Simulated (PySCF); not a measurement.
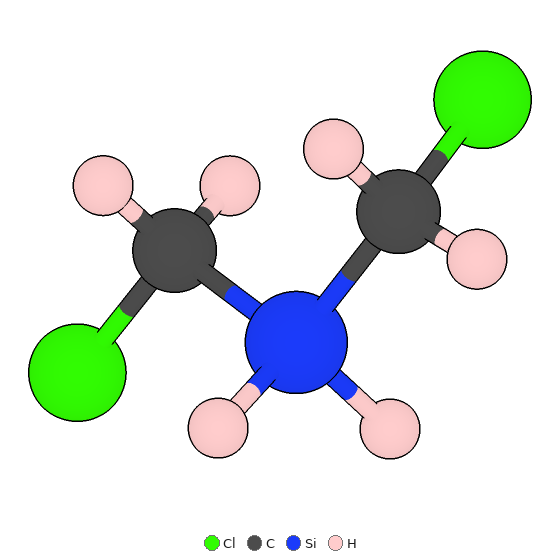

Structure of C₂H₆Cl₂Si, SMILES ClC[SiH2]CCl.

Vertical TDHF excitations, HF/def2-SVPD, PySCF 2.14.0, at a PBE0-D3(BJ)/def2-SVP geometry (no frequency check), gas phase.

Where does it absorb, and how strongly?

Answer. The lowest singlet lies at 7.65 eV (162 nm, f = 0.014); the brightest of the first 10 is S8 at 9.44 eV (131 nm), f = 0.032, mixed, the largest part being HOMO−3 → LUMO (18 %) (S7 lies within 0.06 eV, too close to order). No singlet lies below 3.1 eV (beyond 400 nm), so at this level no vertical transition falls in the visible.


```csv
state,E (eV),λ (nm),f,main character
S1,7.65,162,0.014,HOMO → LUMO+1 (17 %)
S2,7.71,161,0.028,HOMO → LUMO+2 (24 %)
S3,8.14,152,0.003,HOMO−3 → LUMO+1 (24 %)
S4,8.17,152,0.004,HOMO−2 → LUMO+2 (25 %)
S5,8.87,140,0.012,HOMO → LUMO (28 %)
S6,8.94,139,0.008,HOMO → LUMO+3 (22 %)
S7,9.42,132,0.013,HOMO−2 → LUMO+1 (20 %)
S8,9.44,131,0.032,HOMO−3 → LUMO (18 %)
S9,9.73,127,0.012,HOMO → LUMO (29 %)
S10,9.85,126,0.007,HOMO−1 → LUMO+3 (12 %)
```

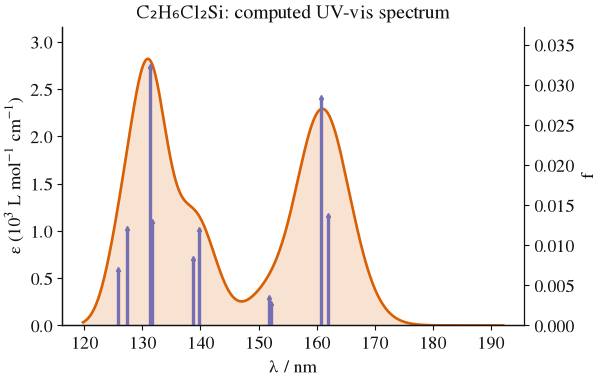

Only the first 10 singlet excitations are included; each is broadened by a Gaussian of 1/e half-width 0.30 eV. Sticks give oscillator strengths (right axis).

Note: one conformer of a flexible molecule; core orbitals are frozen in the response.

Time and hardware: the TDDFT HF/def2-SVPD run behind this (11 atoms in its input) took 20 s of wall time on one thread of Intel Xeon 6975P-C, with a peak memory of 0.65 GiB. The host was shared with other jobs, which can slow a run.
